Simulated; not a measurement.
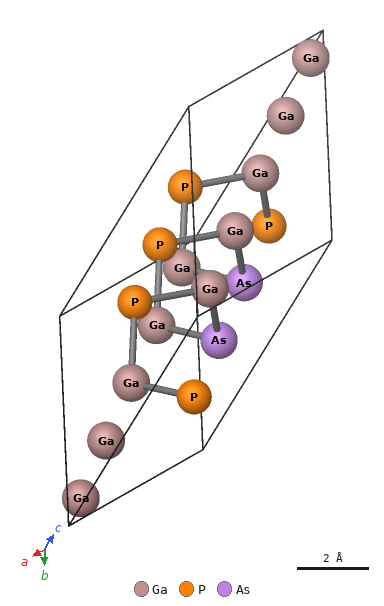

View slightly off an axis, drawn as a ball-and-stick model. The frame is the simulation cell; atoms at its boundary are shown with their periodic copies.

The run was set up as follows:
```yaml
crystal:
  lattice:
    - [-1.9787545121, 1.9787545121, 14.0162538275]
    - [1.9787545121, -1.9787545121, 14.0162538275]
    - [1.9787545121, 1.9787545121, -14.0162538275]
  atoms:
    - { symbol: Ga, position: [0.9029936467, 0.9029936467, 0.0] }
    - { symbol: Ga, position: [0.5, 0.5, 0.0] }
    - { symbol: Ga, position: [0.0970063533, 0.0970063533, 0.0] }
    - { symbol: Ga, position: [0.70143514, 0.70143514, 0.0] }
    - { symbol: Ga, position: [0.29856486, 0.29856486, 0.0] }
    - { symbol: P, position: [0.5485215124, 0.0485215124, 0.5] }
    - { symbol: P, position: [0.75, 0.25, 0.5] }
    - { symbol: P, position: [0.9514784876, 0.4514784876, 0.5] }
    - { symbol: As, position: [0.1492247888, 0.6492247888, 0.5] }
    - { symbol: As, position: [0.3507752112, 0.8507752112, 0.5] }
basis:
  ecutwfc: 420
kpoints:
  mp_grid: { grid: [10, 10, 10] }
  band_path:
    path:
      - [[0.0, 0.0, 0.0], [0.0, 0.0, 0.5], [0.25, 0.25, 0.25], [0.0, 0.5, 0.0], [0.0, 0.0, 0.0], [0.5, 0.5, -0.5], [0.25498264, 0.74501736, -0.25498264]]
      - [[-0.25498264, 0.25498264, 0.25498264], [0.0, 0.0, 0.0]]
      - [[0.0, 0.0, 0.5], [-0.00996529, 0.00996529, 0.5]]
      - [[0.5, 0.5, -0.00996529], [0.5, 0.5, -0.5]]
    npoints: 14
hamiltonian:
  xc: pbe
scf:
  occupations: { method: gaussian, width: 0.02 }
  n_extra_bands: 25
output:
  forces: true
  stress: true
  eigenvalues: true
  populations: true
  dos: { projected: true, de: 0.02, nscf_kmesh: { grid: [15, 15, 15] } }
  bader: true
```
Run as:
```sh
dft run input.yaml --threads 4 --pin off --max-ram 8192MiB --backend cpu --events-out ev --progress --plain --runs-dir out
```

Theory: DFT PBE, scalar-relativistic, plane waves, PAW. Numerical settings: a cutoff energy of 420 eV, a 10×10×10 mesh of k-points, Gaussian smearing of 0.02 eV, no spin polarisation.

Question: State the Bader charges by element.

Answer: Ga +0.76 to +0.83 e; As -0.69 e; P -0.83 e.

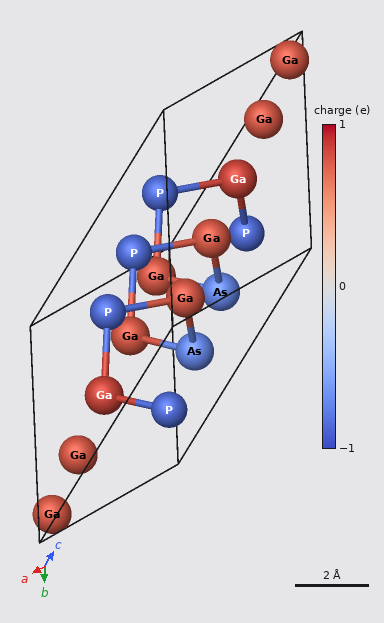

The atoms coloured by those charges.

It goes back to a structure type filled with these elements by a generator (whether the compound takes this form wasn't checked). Earlier steps of the study, as a rule a relaxation of our own, may have changed the cell and positions, so they can lie some per cent off the listed ones. The program was used for an electronic-structure calculation on it.

The PBE single point behind this (10 atoms in its input) needed 7.6 min on 4 threads of AMD EPYC (Zen 3), with a peak memory of 3 GiB. The host was shared, and the program was a development build.
